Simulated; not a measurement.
# NaMo3: candidate structures, part 4 of 4

Which of 2 starting structures gives the lowest energy for NaMo3? Each is relaxed alike.

DFT PBE, scalar-relativistic, plane waves, PAW. The steps go on from the part before.

## (9) Full relaxation (candidate B)

Input file input.yaml:

```yaml
crystal:
  lattice:
    - [3.4837006105, 2.0113154853, 3.1654543045]
    - [-3.4837006105, 2.0113154853, 3.1654543045]
    - [0.0, -4.0226309705, 3.1654543045]
  atoms:
    - { symbol: Na, position: [0.5, 0.5, 0.5] }
    - { symbol: Na, position: [0.0, 0.0, 0.0] }
    - { symbol: Mo, position: [0.9775618155, 0.5224381845, 0.75] }
    - { symbol: Mo, position: [0.75, 0.9775618155, 0.5224381845] }
    - { symbol: Mo, position: [0.5224381845, 0.75, 0.9775618155] }
    - { symbol: Mo, position: [0.0224381845, 0.4775618155, 0.25] }
    - { symbol: Mo, position: [0.25, 0.0224381845, 0.4775618155] }
    - { symbol: Mo, position: [0.4775618155, 0.25, 0.0224381845] }
basis:
  ecutwfc: 420
kpoints:
  mp_grid: { grid: [6, 6, 6] }
hamiltonian:
  xc: pbe
scf:
  occupations: { method: gaussian, width: 0.1 }
output:
  forces: true
  stress: true
  eigenvalues: true
  write_density: true
  write_potential: true
  elf: true
  volumetric_format: npy
relax:
  adjacent_minimum: "off"
  f_tol: 0.01
  max_steps: 80
  cell: { stress_tol: 0.05 }
```

Run with:

```bash
$ dft run input.yaml --threads 1 --pin off --max-ram 2560MiB --backend cpu --events-out ev --progress --plain --runs-dir out
```

The program printed:

```text
Warning: RAYON_NUM_THREADS=1 ignored (pool sized by the plan → 1); use --threads N
Engine: dft, aarch64-unknown-linux-gnu
Pseudopotentials: kind: paw
Pseudopotential: Na, paw, valence charge 9, recommended cutoff 420 eV (normal), Na.paw
Pseudopotential: Mo, paw, valence charge 14, recommended cutoff 420 eV (normal), Mo.paw
Functional definition: PBE
  parameter kappa = 0.804
  parameter beta = 0.06672455060314922
  exchange = pbe_x(kappa = kappa, mu = beta*pi^2/3)
  correlation = pbe_c(beta = beta)
Crystal: 8 atoms, lattice volume = 133.079 Å³
Basis set: ecut = 420 eV, 2645 PW (Γ), exchange–correlation on 72×72×72 points (8 copies of the dense FFT grid, shifted against one another)
Bands: 62, of which v1, the nominal top of the filled ones, is band 51 counted from 1 (50 counted from 0)
Symmetry: 12 space group operations
Space group: R-3c (ITA 167), of the structure as read, at distance tolerance 5.1e-5 Å
k-points: 32 of 216
Non-local potential: Na, projectors of the file, l = 0: 3, l = 1: 2, l = 2: 1
Non-local potential: Mo, projectors of the file, l = 0: 3, l = 1: 2, l = 2: 2, l = 3: 1
PAW form: soft (Blöchl's): semilocal exchange-correlation on the pseudo side does not see the compensation charge
PAW one-centre angular grid: Na, 110 points (default); XC on 64 Gauss nodes
PAW one-centre angular grid: Mo, 590 points (default); XC on 64 Gauss nodes
Initial density: superposition of atomic densities (neutral atoms: chi_scale 0, normalization atom), corrected by the library's trained network
Initial wavefunctions: pseudopotential atomic-orbital guess
Functional: x = pbe(κ = 0.804, μ = 0.2195149727645171), c = pbe(β = 0.06672455060314922)
SCF iter   1: F=—  HF=-32701.309328 eV  |F-HF|=—  |Δ(HF+E_count)|=         —  Δρ=7.70e-3  dr2=2.81e-2  ethr=1.77e-3  ⟨swp⟩=5.0  Hψ=6306  notcnv=0
preconditioner: auto → Kerker (q_TF=auto, 2.610 Å⁻¹)  [metal: Δε(μ)=0.004 eV  Ē_g=8.564 eV  σ=0.100 eV  W_gap=0.02  n_scr=32 (ndim 8)  ℏωp=22.8 eV  f_vac=0.000  D(μ)=8.17/eV (n_scr^D=80)]
SCF iter   2: F=—  HF=-32701.312735 eV  |F-HF|=—  |Δ(HF+E_count)|=   3.41e-3  Δρ=4.43e-3  dr2=1.04e-2  ethr=2.76e-5  ⟨swp⟩=1.9  Hψ=2516  notcnv=0
SCF iter   3: F=—  HF=-32701.313363 eV  |F-HF|=—  |Δ(HF+E_count)|=   6.27e-4  Δρ=5.63e-4  dr2=3.80e-4  ethr=1.02e-5  ⟨swp⟩=2.2  Hψ=2689  notcnv=0
SCF iter   4: F=—  HF=-32701.313356 eV  |F-HF|=—  |Δ(HF+E_count)|=   6.96e-6  Δρ=1.94e-4  dr2=7.41e-5  ethr=3.73e-7  ⟨swp⟩=2.1  Hψ=2759  notcnv=0
SCF iter   5: F=—  HF=-32701.313410 eV  |F-HF|=—  |Δ(HF+E_count)|=   5.40e-5  Δρ=5.89e-5  dr2=8.55e-6  ethr=7.26e-8  ⟨swp⟩=2.0  Hψ=2655  notcnv=0
SCF iter   6: F=—  HF=-32701.313407 eV  |F-HF|=—  |Δ(HF+E_count)|=   3.11e-6  Δρ=1.86e-5  dr2=5.71e-7  ethr=8.38e-9  ⟨swp⟩=2.0  Hψ=2483  notcnv=0
SCF iter   7: F=-32701.313406 eV  HF=-32701.313406 eV  |F-HF|=5.74e-9  |Δ(HF+E_count)|=   1.41e-7  Δρ=4.62e-6  dr2=2.39e-8  ethr=9.80e-11  ⟨swp⟩=11.3  Hψ=12088  notcnv=0
SCF 1 converged in 7 iterations: F = -32701.313406 eV  dr2 = 2.39e-8
relax step   1: F+E_penalty+E_count = -32701.31340645 eV  Δ(F+E_penalty+E_count) = +0.000e0 eV  max|allowed force component| = 3.131e-3 eV/Å  Δτ_max = 0.0000 Å  P = +0.047 GPa  Ω = 133.079 Å³  (7 SCF iters, dr2 threshold 1.00e-7 eV, accepted)
Crystal: 8 atoms, lattice volume = 133.166 Å³
Initial density: handed on by an earlier stage of this run
Initial wavefunctions: those handed on with the density
iter 1 solved again at ethr=1.86e-9 eV; its pass at ethr=3.10e-3 eV (dr2=1.90e-6 eV) is discarded
SCF iter   1: F=—  HF=-32701.313308 eV  |F-HF|=—  |Δ(HF+E_count)|=         —  Δρ=4.93e-5  dr2=1.50e-6  ethr=1.86e-9  ⟨swp⟩=3.8  Hψ=9516  notcnv=0
preconditioner: auto → Kerker (q_TF=auto, 2.610 Å⁻¹)  [metal: Δε(μ)=0.005 eV  Ē_g=8.551 eV  σ=0.100 eV  W_gap=0.03  n_scr=32 (ndim 8)  ℏωp=22.8 eV  f_vac=0.000  D(μ)=8.17/eV (n_scr^D=80)]
SCF iter   2: F=—  HF=-32701.313385 eV  |F-HF|=—  |Δ(HF+E_count)|=   7.68e-5  Δρ=2.95e-5  dr2=5.81e-7  ethr=1.47e-9  ⟨swp⟩=2.0  Hψ=3435  notcnv=0
SCF iter   3: F=—  HF=-32701.313385 eV  |F-HF|=—  |Δ(HF+E_count)|=   3.07e-8  Δρ=3.10e-6  dr2=8.57e-9  ethr=5.70e-10  ⟨swp⟩=2.8  Hψ=3301  notcnv=0
iter 4 did not close the SCF: its close was put off for the readings that it lacked (scf_convergence_deferred on its scf_iter line)
SCF iter   4: F=-32701.313385 eV  HF=-32701.313385 eV  |F-HF|=4.37e-11  |Δ(HF+E_count)|=   2.52e-9  Δρ=7.33e-7  dr2=4.86e-10  ethr=8.40e-12  ⟨swp⟩=2.1  Hψ=2657  notcnv=0
iter 5 did not close the SCF: its close was put off for the readings that it lacked (scf_convergence_deferred on its scf_iter line)
SCF iter   5: F=-32701.313385 eV  HF=-32701.313385 eV  |F-HF|=1.46e-11  |Δ(HF+E_count)|=  1.09e-10  Δρ=1.50e-7  dr2=3.04e-11  ethr=1.00e-12  ⟨swp⟩=2.2  Hψ=2576  notcnv=0
SCF iter   6: F=-32701.313385 eV  HF=-32701.313385 eV  |F-HF|=3.64e-12  |Δ(HF+E_count)|=  3.64e-12  Δρ=4.32e-8  dr2=3.51e-12  ethr=1.00e-12  ⟨swp⟩=4.0  Hψ=7994  notcnv=0
SCF 2 converged in 6 iterations: F = -32701.313385 eV  dr2 = 3.51e-12
relax step   2: F+E_penalty+E_count = -32701.31338483 eV  Δ(F+E_penalty+E_count) = +2.162e-5 eV  max|allowed force component| = 2.781e-3 eV/Å  Δτ_max = 0.0003 Å  P = -0.060 GPa  Ω = 133.166 Å³  energy of the carried Pulay correction = -1.856e-5 eV  (6 SCF iters, rejected (line search))
Crystal: 8 atoms, lattice volume = 133.116 Å³
iter 1 solved again at ethr=4.59e-10 eV; its pass at ethr=3.10e-3 eV (dr2=4.68e-7 eV) is discarded
SCF iter   1: F=—  HF=-32701.313329 eV  |F-HF|=—  |Δ(HF+E_count)|=         —  Δρ=2.45e-5  dr2=3.89e-7  ethr=4.59e-10  ⟨swp⟩=3.6  Hψ=9333  notcnv=0
preconditioner: auto → Kerker (q_TF=auto, 2.610 Å⁻¹)  [metal: Δε(μ)=0.005 eV  Ē_g=8.553 eV  σ=0.100 eV  W_gap=0.03  n_scr=32 (ndim 8)  ℏωp=22.8 eV  f_vac=0.000  D(μ)=8.16/eV (n_scr^D=80)]
SCF iter   2: F=—  HF=-32701.313406 eV  |F-HF|=—  |Δ(HF+E_count)|=   7.65e-5  Δρ=1.48e-5  dr2=1.43e-7  ethr=3.81e-10  ⟨swp⟩=2.0  Hψ=3446  notcnv=0
SCF iter   3: F=—  HF=-32701.313406 eV  |F-HF|=—  |Δ(HF+E_count)|=   2.19e-8  Δρ=2.55e-6  dr2=5.41e-9  ethr=1.40e-10  ⟨swp⟩=2.0  Hψ=2601  notcnv=0
SCF iter   4: F=—  HF=-32701.313406 eV  |F-HF|=—  |Δ(HF+E_count)|=  1.78e-10  Δρ=7.69e-7  dr2=3.51e-10  ethr=5.31e-12  ⟨swp⟩=2.3  Hψ=3344  notcnv=0
iter 5 did not close the SCF: its close was put off for the readings that it lacked (scf_convergence_deferred on its scf_iter line)
SCF iter   5: F=-32701.313406 eV  HF=-32701.313406 eV  |F-HF|=0.00e0  |Δ(HF+E_count)|=  3.67e-10  Δρ=1.26e-7  dr2=1.62e-11  ethr=1.00e-12  ⟨swp⟩=2.4  Hψ=2904  notcnv=0
SCF iter   6: F=-32701.313406 eV  HF=-32701.313406 eV  |F-HF|=7.28e-12  |Δ(HF+E_count)|=    0.00e0  Δρ=4.55e-8  dr2=2.92e-12  ethr=1.00e-12  ⟨swp⟩=3.9  Hψ=7626  notcnv=0
SCF 3 converged in 6 iterations: F = -32701.313406 eV  dr2 = 2.92e-12
relax step   3: F+E_penalty+E_count = -32701.31340560 eV  Δ(F+E_penalty+E_count) = +8.455e-7 eV  max|allowed force component| = 1.382e-4 eV/Å  Δτ_max = 0.0001 Å  P = +0.001 GPa  Ω = 133.116 Å³  energy of the carried Pulay correction = -7.927e-6 eV  (6 SCF iters, accepted)
Initial wavefunctions: pseudopotential atomic-orbital guess (no wavefunctions were taken with the density)
iter 1 solved again at ethr=6.79e-8 eV; its pass at ethr=3.10e-3 eV (dr2=6.93e-5 eV) is discarded
SCF iter   1: F=—  HF=-32701.313335 eV  |F-HF|=—  |Δ(HF+E_count)|=         —  Δρ=2.18e-6  dr2=4.78e-9  ethr=6.79e-8  ⟨swp⟩=3.0  Hψ=10633  notcnv=0
eigensolver tolerance schedule: the retry pair's looser diagonalisation over-reported the residual by 14486.42 of it (diagonalisation noise at 0.46 of the residual, at the tolerance the schedule requests for it); recorded, not acted on — ethr = c·dr2/N_el stays at c = 1.0e-1
SCF iter   2: F=—  HF=-32701.313413 eV  |F-HF|=—  |Δ(HF+E_count)|=   7.79e-5  Δρ=1.17e-6  dr2=9.28e-10  ethr=4.69e-12  ⟨swp⟩=3.0  Hψ=4435  notcnv=0
SCF iter   3: F=—  HF=-32701.313413 eV  |F-HF|=—  |Δ(HF+E_count)|=  3.06e-10  Δρ=7.64e-7  dr2=4.09e-10  ethr=1.00e-12  ⟨swp⟩=2.0  Hψ=2176  notcnv=0
SCF iter   4: F=—  HF=-32701.313413 eV  |F-HF|=—  |Δ(HF+E_count)|=  2.98e-10  Δρ=3.59e-7  dr2=1.11e-10  ethr=1.00e-12  ⟨swp⟩=1.0  Hψ=1984  notcnv=0
iter 5 did not close the SCF: its close was put off for the readings that it lacked (scf_convergence_deferred on its scf_iter line)
SCF iter   5: F=-32701.313413 eV  HF=-32701.313413 eV  |F-HF|=2.91e-11  |Δ(HF+E_count)|=  5.82e-11  Δρ=2.11e-7  dr2=4.77e-11  ethr=1.00e-12  ⟨swp⟩=1.0  Hψ=1984  notcnv=0
iter 6 did not close the SCF: its close was put off for the readings that it lacked (scf_convergence_deferred on its scf_iter line)
SCF iter   6: F=-32701.313413 eV  HF=-32701.313413 eV  |F-HF|=3.64e-12  |Δ(HF+E_count)|=  3.27e-11  Δρ=1.59e-7  dr2=2.68e-11  ethr=1.00e-12  ⟨swp⟩=1.0  Hψ=1984  notcnv=0
iter 7 did not close the SCF: its close was put off for the readings that it lacked (scf_convergence_deferred on its scf_iter line)
SCF iter   7: F=-32701.313413 eV  HF=-32701.313413 eV  |F-HF|=7.28e-12  |Δ(HF+E_count)|=  1.82e-11  Δρ=8.92e-8  dr2=8.57e-12  ethr=1.00e-12  ⟨swp⟩=1.0  Hψ=1984  notcnv=0
iter 8 did not close the SCF: its close was put off for the readings that it lacked (scf_convergence_deferred on its scf_iter line)
SCF iter   8: F=-32701.313413 eV  HF=-32701.313413 eV  |F-HF|=3.64e-12  |Δ(HF+E_count)|=  7.28e-12  Δρ=3.61e-8  dr2=1.43e-12  ethr=1.00e-12  ⟨swp⟩=1.0  Hψ=1984  notcnv=0
SCF iter   9: F=-32701.313413 eV  HF=-32701.313413 eV  |F-HF|=0.00e0  |Δ(HF+E_count)|=  7.28e-12  Δρ=1.23e-8  dr2=1.70e-13  ethr=1.00e-12  ⟨swp⟩=3.5  Hψ=7196  notcnv=0
SCF 4 converged in 9 iterations: F = -32701.313413 eV  dr2 = 1.70e-13
relax step   4: F+E_penalty+E_count = -32701.31341261 eV  Δ(F+E_penalty+E_count) = -7.004e-6 eV  max|allowed force component| = 1.380e-4 eV/Å  Δτ_max = 0.0000 Å  P = +0.001 GPa  Ω = 133.116 Å³  stress off target by 8.35e-4 GPa  SCF on the basis re-selected at this cell (its energy is not comparable with the rows above)  (9 SCF iters)
basis re-selected at this cell: Δ(F+E_penalty+E_count) = -7.004e-6 eV, ΔP = -0.000 GPa vs the last step (what re-selecting the basis moved, of the pressure what is left beyond the Pulay correction that the steps carried, after the strain that the cell walked since its last selection, with what the two solves' SCF thresholds leave and, on support functions, any second-order correction that the steps lacked; it is no measure of the basis error at this ecutwfc). This SCF's stress stands 8.35e-4 GPa from its target on what of the cell is left free (relax.cell.stress_tol is 5.00e-2 GPa) and its largest allowed force component is 1.38e-4 eV/Å (relax.f_tol is 1.00e-2 eV/Å): within both
SCF converged after 9 iterations
Free energy (F): -32701.313413 eV
Harris-Foulkes:  -32701.313413 eV  (|F-HF|=0.00e0)
Internal energy: -32701.272596 eV  (E = F + TS)
E sigma→0 (E₀):  -32701.293004 eV
Entropy (-TS):   -0.040817 eV (-5.102 meV/atom)
Fermi energy:    15.618125 eV
--- Per-component energies (eV) ---
  E_band       = -925.836379
  E_kinetic    = 2882.641560
  E_local      = -7700.272017  (includes V_loc(G=0)·N_el)
  E_nonlocal   = 1097.993700
  E_hartree    = 2602.254040
  E_xc         = -1173.668288
  E_vxc        = -1467.221401  (∫ρ·V_xc dr)
  E_paw        = -19734.970032  (= ΣΔE_a)
  E_vpaw       = -943.486508  (= ΣTr[D̂ρ^β])
  E_aug_tail   = 0.000190  (compensation charges beyond the density's cutoff)
  E_ewald      = -10675.251748
  E_smearing   = -0.040817  (= −TS)
  E_closure    = -0.000000  (closes the sum)
  Σ components = -32701.313413   (vs F -32701.313413, Δ=0.00e0)
--- Forces (eV/Å), atoms counted from 1 ---
  atom   1  Na    -0.00000000     0.00000000     0.00000000
  atom   2  Na     0.00000000    -0.00000000    -0.00000000
  atom   3  Mo     0.00013801    -0.00000000     0.00000000
  atom   4  Mo    -0.00006901     0.00011952    -0.00000000
  atom   5  Mo    -0.00006901    -0.00011952     0.00000000
  atom   6  Mo    -0.00013801     0.00000000    -0.00000000
  atom   7  Mo     0.00006901    -0.00011952     0.00000000
  atom   8  Mo     0.00006901     0.00011952    -0.00000000
  max |Σ_I F_I| component: 1.17e-18 eV/Å
--- Stress (GPa, compression-positive) ---
        0.000835       0.000000      -0.000000
        0.000000       0.000835      -0.000000
        0.000000      -0.000000       0.000126
  P = ⅓ Tr σ = 0.0006 GPa (0.006 kbar)
--- Band table (eV; the first three rows and the last of 32) ---
  k-point 0: bands = ["-45.0461", "-44.9385", "-44.9385", "-44.8036", "-44.7457", "-44.7457", "-35.0034", "-35.0028", "-19.8317", "-19.8317", "-19.6650", "-19.3874", "-19.1898", "-19.1898", "-19.1489", "-18.9411", "-18.8683", "-18.8683", "-18.8270", "-18.7457", "-18.7457", "-18.6747", "-18.6747", "-18.2788", "-18.2788", "-18.2313", "-6.9829", "-6.9828", "-6.9824", "-6.9824", "-6.9814", "-6.9814", "9.8236", "12.2456", "12.2456", "12.2612", "12.4677", "12.4677", "12.8484", "13.1447", "13.2023", "13.4655", "13.9688", "13.9688", "14.6051", "14.6051", "14.6659", "15.0497", "15.0497", "15.1569", "15.1569", "15.6550", "16.8574", "16.8574", "17.8273", "17.8273", "18.1119", "18.1359", "18.2492", "18.2492", "18.3187", "18.5487"]
  k-point 1: bands = ["-45.0376", "-44.9456", "-44.9291", "-44.8045", "-44.7542", "-44.7476", "-35.0034", "-35.0029", "-19.8278", "-19.7897", "-19.6338", "-19.3720", "-19.2273", "-19.1663", "-19.1116", "-18.9423", "-18.8855", "-18.8765", "-18.8347", "-18.7451", "-18.7346", "-18.6835", "-18.6767", "-18.3609", "-18.2769", "-18.2464", "-6.9837", "-6.9837", "-6.9824", "-6.9822", "-6.9813", "-6.9811", "10.0362", "12.0882", "12.3159", "12.3175", "12.4243", "12.5329", "12.9380", "13.1869", "13.5000", "13.5699", "13.8545", "14.0671", "14.2607", "14.2666", "14.6793", "14.7977", "15.1631", "15.2365", "15.6564", "15.6771", "16.7681", "16.8620", "17.5383", "17.7440", "17.8726", "18.0975", "18.2313", "18.3029", "18.3426", "18.5300"]
  k-point 2: bands = ["-45.0161", "-44.9644", "-44.9015", "-44.8210", "-44.7639", "-44.7529", "-35.0034", "-35.0031", "-19.8158", "-19.7756", "-19.4603", "-19.3118", "-19.2802", "-19.1078", "-19.0617", "-18.9583", "-18.9235", "-18.8915", "-18.8520", "-18.7889", "-18.7148", "-18.6927", "-18.6804", "-18.5752", "-18.2717", "-18.2557", "-6.9864", "-6.9860", "-6.9824", "-6.9821", "-6.9799", "-6.9799", "10.6216", "11.9222", "12.1350", "12.3083", "12.6080", "12.6298", "13.1133", "13.3986", "13.4512", "13.5421", "13.6350", "14.1077", "14.2949", "14.4721", "14.6008", "14.6968", "15.0683", "15.3314", "15.6691", "16.0496", "16.6750", "16.8928", "17.1383", "17.4317", "17.6505", "17.9335", "18.0806", "18.2532", "18.3673", "18.5306"]
  k-point 31: bands = ["-44.9193", "-44.9193", "-44.8465", "-44.8465", "-44.8465", "-44.8465", "-35.0037", "-35.0037", "-19.3056", "-19.3056", "-19.1873", "-19.1873", "-19.1873", "-19.1873", "-19.0635", "-19.0635", "-18.9362", "-18.9362", "-18.9362", "-18.9362", "-18.8468", "-18.8468", "-18.6519", "-18.6519", "-18.6519", "-18.6519", "-6.9849", "-6.9849", "-6.9838", "-6.9838", "-6.9838", "-6.9838", "12.8439", "12.8439", "13.0520", "13.0520", "13.1640", "13.1640", "13.1640", "13.1640", "13.8256", "13.8256", "14.1396", "14.1396", "14.1396", "14.1396", "14.6363", "14.6363", "14.6363", "14.6363", "15.1663", "15.1663", "16.5412", "16.5412", "16.5412", "16.5412", "17.4644", "17.4644", "17.4644", "17.4644", "17.4829", "17.4829"]
--- Relaxed structure (3 steps of the walk, 2 accepted, 1 SCFs on fresh bases) ---
  F+E_penalty+E_count = -32701.31341261 eV   max|allowed force component| = 1.380e-4 eV/Å   (the final SCF, on the basis selected at the relaxed cell)
  cell:  # Å, volume = 133.1159 Å³
    - [3.483927818496502, 2.0114466638628503, 3.165927507574573]
    - [-3.483927818496502, 2.0114466638628503, 3.165927507574573]
    - [-2.1556758671349396e-35, -4.0228933276756935, 3.165927507606345]
  atoms:
    - { symbol: Na, position: [0.5000000000000001, 0.5000000000000001, 0.5] }
    - { symbol: Na, position: [-1.0477951761832376e-21, -7.522830898755377e-23, 1.123023485155624e-21] }
    - { symbol: Mo, position: [0.9775826916177944, 0.5224173083822057, 0.7500000000000001] }
    - { symbol: Mo, position: [0.7500000000000001, 0.9775826916177944, 0.5224173083822058] }
    - { symbol: Mo, position: [0.5224173083822058, 0.7500000000000002, 0.9775826916177944] }
    - { symbol: Mo, position: [0.022417308382205653, 0.47758269161779443, 0.25] }
    - { symbol: Mo, position: [0.25000000000000006, 0.022417308382205653, 0.4775826916177943] }
    - { symbol: Mo, position: [0.47758269161779443, 0.25, 0.022417308382205625] }
```

It took 70 s on 1 thread of Arm Neoverse V2, shared host; peak memory 0.49 GiB.

The steps of the relaxation:

```
step  energy from step 1 (eV/cell)  largest force component (eV/Å)  pressure (GPa)  volume (Å³)
   1                        0.0000                          0.0031            0.05       133.08
   2                        0.0000                          0.0028           -0.06       133.17
   3                        0.0000                          0.0001            0.00       133.12
   4                        0.0000                          0.0001            0.00       133.12
```

Step 1 is the start. Step 4 repeats the geometry before it on a plane-wave basis chosen anew for that cell, so its energy need not be comparable with the rows above. Step 2 was tried and not accepted.

Lengths and angles in the start's conventional setting:

|  | before | after | change |
| --- | --- | --- | --- |
| a (Å) | 6.967 | 6.968 | 0.0 % |
| b (Å) | 6.967 | 6.968 | 0.0 % |
| c (Å) | 9.496 | 9.498 | 0.0 % |
| volume (Å³/atom) | 16.63 | 16.64 | 0.0 % |
| shortest distance (Å) | 2.578 | 2.579 | 0.0 % |
| space group (0.01 Å) | R-3c | R-3c | same |

Forces and stress were held to the start's 12 operations: a distortion of lower symmetry was not tested.

Axes a, b and c in the maps are those of this run's conventional cell (a, b, c = 6.968, 6.968, 9.498 Å).

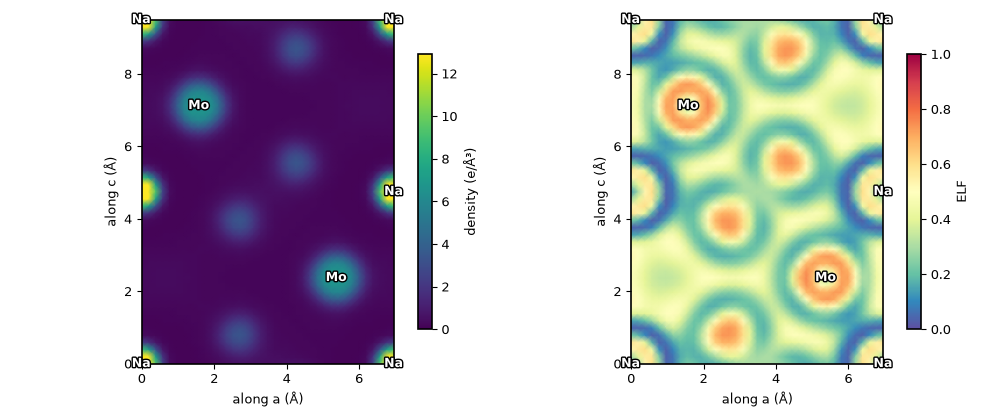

Density (left) and ELF (right) in a lattice plane of the grid's cell (edges 6.97 and 9.50 Å, at 0.000 of the third edge), which holds Na and Mo. Only atoms in the plane are labelled; the density scale stops at 12.92 e/Å³. Both are smooth fields of the valence electrons: close to the nuclei they are not physical.

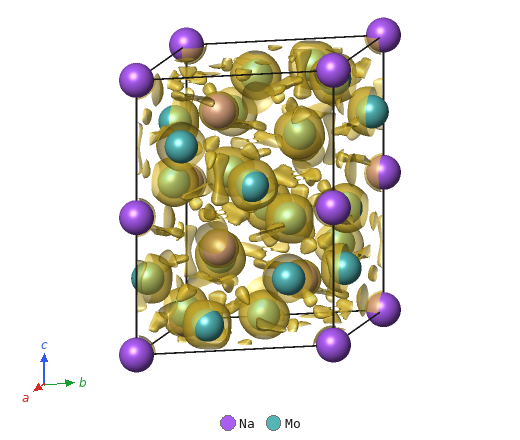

Surface of ELF = 0.46, drawn in one cell.

The highest ELF values outside the cores: 0.52 between the atoms, 1.7 Å from Mo.

## (10) Results

What follows sums up all 4 parts.

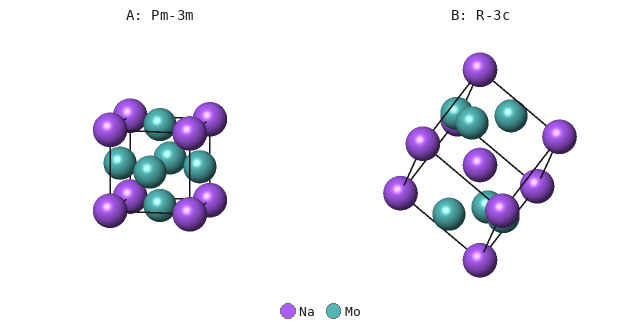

The relaxed structures, one cell each, at one scale.

Formation energies count from the elements, computed with the same settings in runs not shown here.

| candidate | start | space group at the end | atoms | volume (Å³/atom) | energy above the lowest (meV/atom) | gap on the mesh (eV) | formation energy (eV/atom) |
| --- | --- | --- | --- | --- | --- | --- | --- |
| B | AlF3 type (R-3c, No. 167) | R-3c | 8 | 16.64 | 0.0 | 0.00 | +0.960 |
| A | Cu3Au (L1_2) type (Pm-3m, No. 221) | Pm-3m | 4 | 16.42 | 97.0 | 0.00 | +1.057 |

**Reading.** The lowest is B, in R-3c; A follows 97 meV/atom higher. Other structures, not tried here, may lie lower. The lowest formation energy here, +0.96 eV/atom, is positive, so the elements lie lower than the structures tried; another structure of the compound can lie lower.
